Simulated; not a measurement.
A series of calculations on AlNH5Br

### Relaxation

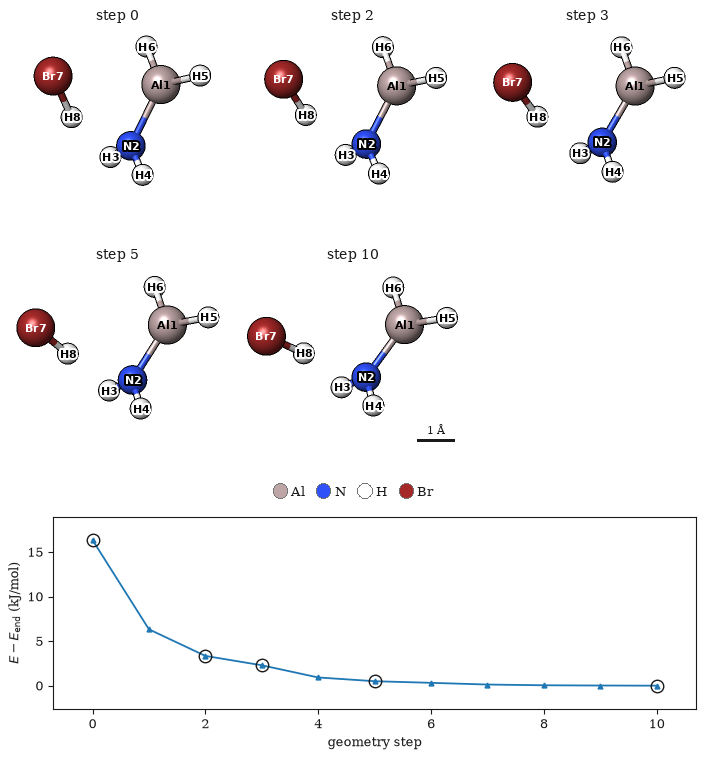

Frames of a relaxation of AlNH5Br, marked on the history of the run. The picture is a ball-and-stick view, seen at a tilt.

The run was meant to prepare an end point of a later path (reaction) calculation, from a guessed geometry; whether the relaxed structure still is that end point isn't judged here.

Theory: RHF/def2-SVP.

Input file:
```yaml
crystal:
  periodic: [false, false, false]
  atoms:
    - { symbol: Al, position_ang: [0.029073, -0.189813, 0.15883] }
    - { symbol: "N", position_ang: [0.006347, -0.17744, 2.028198] }
    - { symbol: H, position_ang: [-0.787369, -0.426688, 2.588699] }
    - { symbol: H, position_ang: [0.840642, -0.245227, 2.578006] }
    - { symbol: H, position_ang: [1.408858, -0.059846, -0.586353] }
    - { symbol: H, position_ang: [-1.354826, -0.417741, -0.547797] }
    - { symbol: Br, position_ang: [-0.368496, 3.279764, 1.087728] }
    - { symbol: H, position_ang: [-0.28203, 2.055691, 1.935388] }
basis:
  gaussian: { orbitals: def2-SVP }
hamiltonian:
  xc: hf
relax:
  f_tol: 0.03
  max_steps: 50
```

Launched with:
```bash
dft run input.yaml --threads 1 --pin off --max-ram 2048MiB --backend cpu --events-out ev --progress --plain --runs-dir out
```

What happens along the run?

The largest move after the best rigid fit is that of Br7, 0.84 Å. Largest moves by element: Br 0.84 Å, H 0.42 Å, Al 0.30 Å, N 0.23 Å. Among the contacts that change: Al1–N2 1.870 → 1.786 Å, Br7–H8 1.491 → 1.419 Å. Over 10 geometry steps the energy falls by 16.3 kJ/mol. Largest force component: 1.6 eV/Å at the start, 0.027 eV/Å at the end. The forces were under the threshold at step 8 (counted from 0), but the run went on from there. From step 0 to 2: Br7 moves most (0.15 Å), energy −13.0 kJ/mol. From step 2 to 3: Br7 moves most (0.20 Å), energy −1.05 kJ/mol. From step 3 to 5: Br7 moves most (0.26 Å), energy −1.79 kJ/mol. From step 5 to 10: Br7 moves most (0.25 Å), energy −0.50 kJ/mol.

```tsv
step	E − E(0), kJ/mol	largest force component, eV/Å
0	0.00	1.6025
1	-10.01	0.7052
2	-13.00	0.2700
3	-14.05	0.4759
4	-15.42	0.1754
5	-15.84	0.0537
6	-16.02	0.2815
7	-16.21	0.0749
8	-16.29	0.0062
9	-16.32	0.0584
10	-16.34	0.0268
```

Limits of the set-up: the start holds two separate molecules, 2.3 Å apart at their closest, whose relative position is a soft coordinate and is computed without a dispersion correction; Hartree-Fock leaves out electron correlation.

### Relaxation

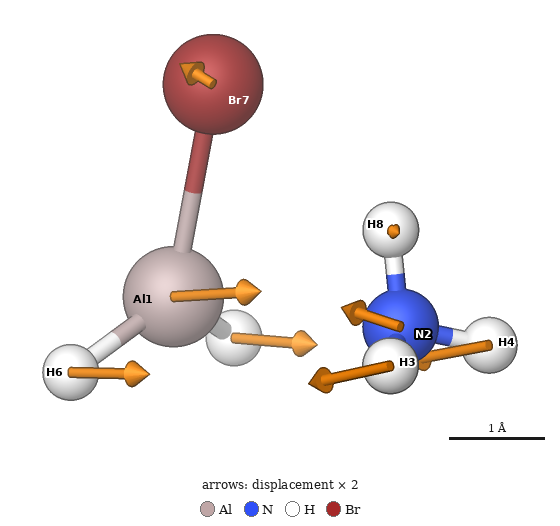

A relaxation of AlNH5Br. The starting structure is drawn; orange arrows show the displacements, 2 times their true length. The two geometries are superimposed by the best rigid fit.

The picture is a ball-and-stick view, seen from a free direction.

The run was meant to prepare an end point of a later path (reaction) calculation, from a guessed geometry; whether the relaxed structure still is that end point isn't judged here.

The calculation used an electronic-structure code, RHF/def2-SVP. (no spin polarisation; force threshold 0.03 eV/Å; at most 50 steps)

> Describe the change and its energy.

The energy falls by 23.1 kcal/mol in 7 geometry steps. The largest force component goes from 1.1 to 0.0071 eV/Å. The Al atom moves most after the best rigid fit: 0.61 Å. Largest moves by element: Al 0.61 Å, H 0.60 Å, N 0.42 Å, Br 0.25 Å. Some distances before and after: Al–N 3.096 → 2.078 Å, Al–Br 2.381 → 2.336 Å, H–N 1.029 → 1.010 Å, Al–H 1.566 → 1.584 Å. New bonds form, among them: Al–N (3.10 → 2.08 Å). Among the angles between lasting bonds that change: H–Al–H 126.0° → 120.8°. The run took 16 s on 1 thread of Arm Neoverse V1 (shared host), peak memory 0.17 GiB.

Limits of the set-up: the start holds two separate molecules, 2.8 Å apart at their closest, whose relative position is a soft coordinate and is computed without a dispersion correction; Hartree-Fock leaves out electron correlation.

### Path

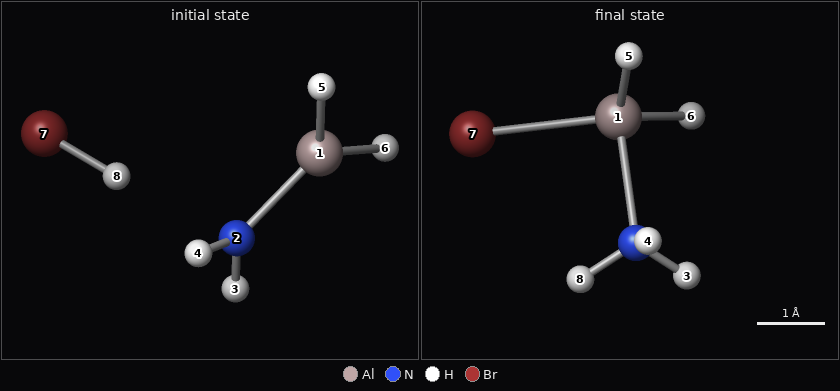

The two relaxed end points of a path for AlNH5Br, made up at the start of AlNH₄ and HBr. Style: ball-and-stick. Shown at a tilt.

These are results of an electronic-structure code, RHF/def2-SVP, not measurements.

Run with 9 movable images; climbing image; force threshold 0.05 eV/Å; iteration limit 60.

Start:
```xyz
8

Al    0.0517   -0.4897    0.0988
N     0.0019   -0.0653    1.8329
H    -0.8125   -0.1653    2.4116
H     0.8151    0.0203    2.4157
H     1.4532   -0.4876   -0.6209
H    -1.3107   -0.8223   -0.6187
Br   -0.4319    3.6190    1.8413
H    -0.2747    2.2096    1.8820
```

End:
```xyz
8

Al   -0.0688    0.5416    0.0974
N    -0.0326    0.1941    2.1453
H    -0.7746   -0.4249    2.4349
H     0.8419   -0.2095    2.4451
H     1.3739    0.0500   -0.3344
H    -1.3624   -0.2621   -0.3380
Br   -0.3332    2.8620    0.1548
H    -0.1520    1.0675    2.6376
```

Q: Predict the minimum-energy path and its barrier.

A: The energy climbs by 4.5 kcal/mol to image 4 and then falls by 52.8 kcal/mol, so the end point sits at −48.3 kcal/mol. Breaking: Br7–H8 (1.42 → 1.54 at the top → 3.07 Å). Forming: Al1–Br7 (4.49 → 3.10 at the top → 2.34 Å), N2–H8 (2.29 → 1.60 at the top → 1.01 Å). The band converged in 14 iterations. The largest component of the band force went from 4.3 to 0.047 eV/Å. The climbing image converged on the top of the path. Its vibrational analysis gives one imaginary mode (613i cm⁻¹), as a transition state must have.

Energies of the converged images:

```json
{"image": "0", "path (Å)": "0.00", "E (kcal/mol)": "0.0"}
{"image": "1", "path (Å)": "0.43", "E (kcal/mol)": "0.1"}
{"image": "2", "path (Å)": "0.85", "E (kcal/mol)": "0.4"}
{"image": "3", "path (Å)": "1.28", "E (kcal/mol)": "1.7"}
{"image": "4", "path (Å)": "1.71", "E (kcal/mol)": "4.5"}
{"image": "5", "path (Å)": "1.99", "E (kcal/mol)": "-4.3"}
{"image": "6", "path (Å)": "2.27", "E (kcal/mol)": "-23.6"}
{"image": "7", "path (Å)": "2.55", "E (kcal/mol)": "-36.7"}
{"image": "8", "path (Å)": "2.84", "E (kcal/mol)": "-44.3"}
{"image": "9", "path (Å)": "3.12", "E (kcal/mol)": "-47.5"}
{"image": "10", "path (Å)": "3.40", "E (kcal/mol)": "-48.3"}
```

The geometry at the top of the path:

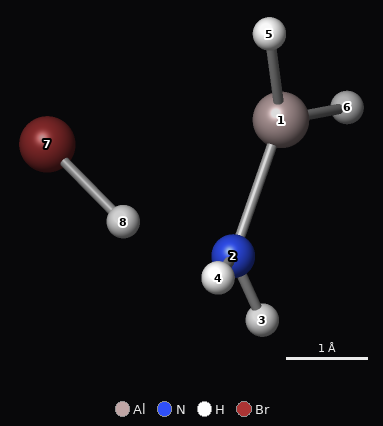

Limits of the set-up: the start holds two separate molecules, 2.3 Å apart at their closest, whose relative position is a soft coordinate and is computed without a dispersion correction; Hartree-Fock leaves out electron correlation.

The run took 3.5 min on 1 thread of Arm Neoverse V1, with other jobs on the host, peak memory 0.17 GiB.
